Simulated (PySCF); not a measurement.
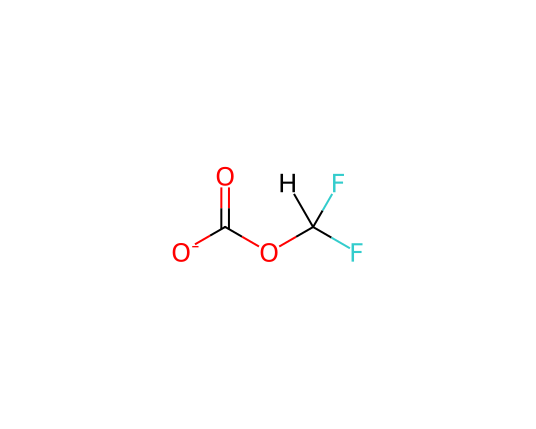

State: charge −1, singlet. Computed geometry: GFN2-xTB optimisation. No frequency run is at hand to confirm it as a minimum. Level of theory: PBE0/def2-SVPD, gas phase (PySCF 2.14.0).

Computed properties:

The species is C₂HF₂O₃⁻ (`O=C([O-])OC(F)F`).
- HOMO energy (Kohn–Sham orbital): −3.56 eV
- mean static polarisability: 46.0 bohr³

The TDDFT PBE0/def2-SVPD run behind this (8 atoms in its input) took 16 s (wall time) on one thread of Arm Neoverse V2, with a peak memory of 0.7 GiB. The host was shared with other jobs.
